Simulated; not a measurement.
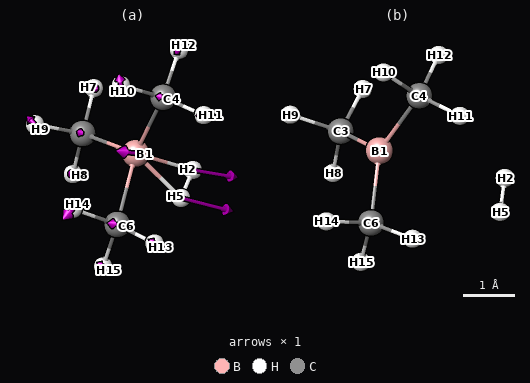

The structure of C₃H₁₁B (started from a transition state, displaced along its imaginary mode) before (left) and after (right) a relaxation, at one scale. The purple arrows give the displacements, at their true length.

The picture is a ball-and-stick view, seen from a free direction.

All numbers below come from RKS PBE0-D4/def2-TZVP.

Input
```yaml
crystal:
  periodic: [false, false, false]
  atoms:
    - {symbol: B, position_ang: [0.168299, 0.069340, -0.123803]}
    - {symbol: H, position_ang: [1.120431, 1.001760, -0.540952]}
    - {symbol: C, position_ang: [1.073964, -1.128867, 0.442753]}
    - {symbol: C, position_ang: [-0.720414, -0.140359, -1.444050]}
    - {symbol: H, position_ang: [0.722596, 1.267549, -0.023336]}
    - {symbol: C, position_ang: [-0.627599, 0.882499, 1.059247]}
    - {symbol: H, position_ang: [1.672991, -1.670178, -0.294193]}
    - {symbol: H, position_ang: [1.737021, -0.827984, 1.260545]}
    - {symbol: H, position_ang: [0.373663, -1.860576, 0.870035]}
    - {symbol: H, position_ang: [-1.545225, -0.804955, -1.150102]}
    - {symbol: H, position_ang: [-1.186320, 0.780643, -1.809489]}
    - {symbol: H, position_ang: [-0.222191, -0.623458, -2.288839]}
    - {symbol: H, position_ang: [-1.178655, 1.783026, 0.747597]}
    - {symbol: H, position_ang: [-1.351067, 0.122175, 1.345224]}
    - {symbol: H, position_ang: [-0.037593, 1.149584, 1.949463]}
basis:
  gaussian: {orbitals: def2-TZVP}
hamiltonian: {xc: pbe0, dispersion: d4}
relax: {f_tol: 0.005, max_steps: 200}
```

Run as
```bash
dft run in.yaml --threads 4 --pin off --events-out ev --progress --plain --max-ram 9574MiB
```

What changed between the two?

Answer. After 17 accepted moves (18 points after the start) the energy has fallen by 0.821 eV. Largest force component: 3.1 eV/Å at the start, 0.0046 eV/Å at the end. The line search rejected the trial step at point 3 of the run, counted from 0. The atom that moves furthest after the best rigid fit is H5 (1.32 Å). Largest moves by element: H 1.32 Å, B 0.52 Å, C 0.28 Å. Among the contacts that change: B1–H5 1.324 → 3.030 Å, B1–H2 1.396 → 3.056 Å, B1–C6 1.641 → 1.571 Å, H2–H5 0.705 → 0.747 Å. Bonds break: B1–H2 (1.40 → 3.06 Å), B1–H5 (1.32 → 3.03 Å). Among the angles between lasting bonds that change: B1–C6–H14 99.5° → 106.7°, C3–B1–C6 112.9° → 119.8°, H13–C6–H14 108.3° → 105.9°.

Run time: the PBE0-D4/def2-TZVP run behind this (15 atoms in its input) needed 77 s of wall time on 4 threads of Arm Neoverse N1. The host was shared, so the time is rough. The program was a development build.
